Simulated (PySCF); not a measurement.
**quartet CN at 6 levels**

Aim: a comparison of 6 runs (UHF/3-21G, UB3LYP/6-31G*, U-wB97M-V/cc-pVTZ, U-wB97X/cc-pVTZ, UBLYP/cc-pVTZ, UCAM-B3LYP/cc-pVTZ) of quartet CN. The job is set up through a Python script.

Program for the calculation: PySCF 2.14.0.

3 further runs of the same task are left out: 3 set aside as unsound or not needed.

## Step 1: The system as given

The species is CN (2 atoms), meant as a quartet with charge 0. As SMILES of the parent species, `[C]#N`. The coordinates come from a PBE0-D4/def2-TZVP relaxation. That shape belongs to the parent species and isn't relaxed for this state.

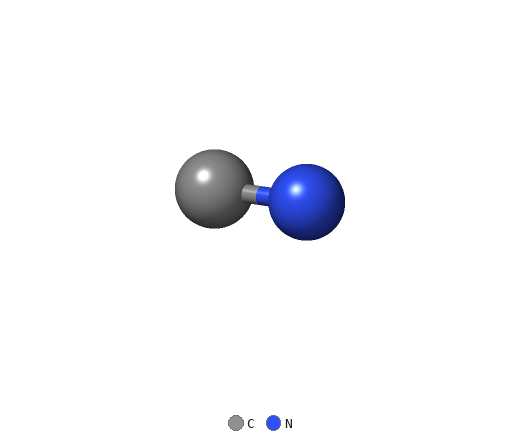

Viewed from a chosen angle; carbon grey, nitrogen blue.

## Step 2: A single-point energy at UHF/3-21G (run 1)

Contents of run.py:

```python
from pyscf import gto

molecule = gto.Mole()
molecule.atom = [
    ('C', (0.495600, -0.160400, 0.255200)),
    ('N', (-0.495600, 0.160400, -0.255200)),
]
molecule.basis = '3-21g'
molecule.max_memory = 1860
molecule.verbose = 3
molecule.spin = 3
molecule.build()

mf = molecule.UHF()
mf.conv_tol = 1e-10
mf.kernel()
if not mf.converged:
    mf = mf.newton().run(mf.mo_coeff, mf.mo_occ)

e_final = mf.e_tot
print(f'total energy: {e_final:.8f} hartree')
```

Launch:

```bash
OMP_NUM_THREADS=1 python run.py
```

The log of the run:

```text
WARN: HOMO 0.130480731029616 >= LUMO -0.374365353114256

converged SCF energy = -91.491859731409  <S^2> = 3.8558186  2S+1 = 4.0525639
total energy: -91.49185973 hartree
```

Run time: 0.62 s. Hardware: 1 thread of Arm Neoverse V2, shared host; peak memory 0.12 GiB.

## Step 3: The energy at UB3LYP/6-31G(d) (spherical functions) (run 2)

Contents of calc.py:

```python
from pyscf import gto, dft

mol = gto.M(
    atom=[
    ('C', (0.495600, -0.160400, 0.255200)),
    ('N', (-0.495600, 0.160400, -0.255200)),
],
    spin=3,
    max_memory=1860,
    verbose=3,
    basis='6-31g*',
)

myscf = dft.UKS(mol, xc='b3lyp')
myscf.conv_tol = 1e-10
myscf.grids.level = 5
myscf.kernel()
if not myscf.converged:
    myscf = myscf.newton().run(myscf.mo_coeff, myscf.mo_occ)

etot = myscf.e_tot
print(f'total energy: {etot:.8f} hartree')
```

Launch:

```bash
OMP_NUM_THREADS=1 python calc.py
```

The log of the run:

```text
WARN: HOMO -0.0131580152308129 >= LUMO -0.379176322110635

WARN: HOMO -0.152010033130444 >= LUMO -0.260889360037514

WARN: HOMO -0.14335569699804 >= LUMO -0.256134308813093

WARN: HOMO -0.133839301630894 >= LUMO -0.237651440955728

WARN: HOMO -0.138558095566533 >= LUMO -0.240743309732923

WARN: HOMO -0.13855721632385 >= LUMO -0.239953548349503

WARN: HOMO -0.138498411639317 >= LUMO -0.239892736494673

WARN: HOMO -0.138518485386181 >= LUMO -0.239872567560602

WARN: HOMO -0.138507597199418 >= LUMO -0.239873505990886

WARN: HOMO -0.138509411798109 >= LUMO -0.23987611288186

WARN: HOMO -0.138509219601553 >= LUMO -0.239875251819565

WARN: HOMO -0.13850921821561 >= LUMO -0.239875348004282

converged SCF energy = -92.4702463626563  <S^2> = 3.7547298  2S+1 = 4.0023642
total energy: -92.47024636 hartree
```

Run time: 2.8 s. Hardware: 1 thread of Arm Neoverse V2, shared host; peak memory 0.2 GiB.

Runs 3 to 4 aren't shown in full; the table further down has their settings and results.

## Step 4: The energy at UBLYP/cc-pVTZ (run 5)

Contents of input.py:

```python
from pyscf import gto, dft

mol = gto.M(
    atom='''
C    0.495600  -0.160400   0.255200
N   -0.495600   0.160400  -0.255200
''',
    max_memory=1860,
    spin=3,
    basis='cc-pvtz',
    verbose=4,
)

mf = dft.UKS(mol, xc='blyp')
mf.conv_tol = 1e-10
mf.grids.level = 5
mf.kernel()
if not mf.converged:
    mf = mf.newton().run(mf.mo_coeff, mf.mo_occ)

e_final = mf.e_tot
print('E = %.10f Eh' % e_final)
```

Launch:

```bash
OMP_NUM_THREADS=1 python input.py
```

The log of the run:

```text
PySCF version 2.14.0

[... 55 lines left out ...]
[... the frontier-level lines of each cycle are left out ...]
[... 17 lines left out ...]
[... 17 lines left out ...]
[... 17 lines left out ...]
[... 1 line left out ...]
cycle= 10 E= -92.4902544829322  delta_E= -6.44e-10  |g|= 4.21e-06  |ddm|= 3.73e-05


cycle= 11 E= -92.4902544829474  delta_E= -1.51e-11  |g|= 7.54e-07  |ddm|= 6.55e-06


Extra cycle  E= -92.4902544829456  delta_E= 1.76e-12  |g|= 2.23e-06  |ddm|= 2.33e-06
converged SCF energy = -92.4902544829456  <S^2> = 3.7543335  2S+1 = 4.0021662
E = -92.4902544829 Eh
```

It took 5.1 s on 1 thread of Arm Neoverse V2, shared host; peak memory 0.29 GiB.

## Step 5: The energy at UCAM-B3LYP/cc-pVTZ (run 6)

Contents of input.py:

```python
from pyscf import gto, dft

mol = gto.M(
    atom=[
    ('C', (0.495600, -0.160400, 0.255200)),
    ('N', (-0.495600, 0.160400, -0.255200)),
],
    max_memory=1860,
    verbose=3,
    basis='cc-pvtz',
    spin=3,
)

calc0 = dft.UKS(mol, xc='cam-b3lyp')
calc0.conv_tol = 1e-10
calc0.grids.level = 5
calc0.kernel()
if not calc0.converged:
    calc0 = calc0.newton().run(calc0.mo_coeff, calc0.mo_occ)

etot = calc0.e_tot
print('E(%s) = %.9f' % ('CAM-B3LYP', etot))
```

Launch:

```bash
OMP_NUM_THREADS=1 python input.py
```

The log of the run:

```text
WARN: HOMO 0.0130966869374874 >= LUMO -0.392108373519574

converged SCF energy = -92.4634426295878  <S^2> = 3.7565782  2S+1 = 4.0032878
E(CAM-B3LYP) = -92.463442630
```

Run time: 8.1 s. Hardware: 1 thread of Arm Neoverse V2, shared host; peak memory 0.3 GiB.

## Step 6: All runs side by side

```
run                                level  integration grid  nlc grid  energy (Eh)  dipole moment (D)  HOMO energy (eV)  LUMO energy (eV)  wall time
  1                            UHF/3-21G                 –         –   -91.491860               1.84             -8.44              0.16     0.62 s
  2  UB3LYP/6-31G* (spherical functions)                 5         –   -92.470246               1.10             -3.77                 –      2.8 s
  3                    U-wB97M-V/cc-pVTZ                 5         1   -92.473783               1.15             -6.43             -4.01       21 s
  4                      U-wB97X/cc-pVTZ                 5         –   -92.477097               1.19             -6.74             -3.94      8.1 s
  5                        UBLYP/cc-pVTZ                 5         –   -92.490254               0.74             -2.68                 –      5.1 s
  6                   UCAM-B3LYP/cc-pVTZ                 5         –   -92.463443               1.17             -5.82             -5.14      8.1 s
```

## Step 7: Summary of results

```
                                 quantity         value
                      run 6: total energy  -92.46344 Eh
                     run 6: dipole moment        1.17 D
run 6: HOMO energy (highest over α and β)      -5.82 eV
 run 6: LUMO energy (lowest over α and β)      -5.14 eV
                              run 6: ⟨S²⟩         3.757
```

What this shows: The dipole moment (its size) runs from 0.74 D (UBLYP/cc-pVTZ) to 1.84 D (UHF/3-21G). The two ends differ in method and basis. Totals of different functionals can't be ranked against each other. Spin contamination of the reference: run 1 ⟨S²⟩ = 3.86. All runs together took 46 s, the longest 21 s.
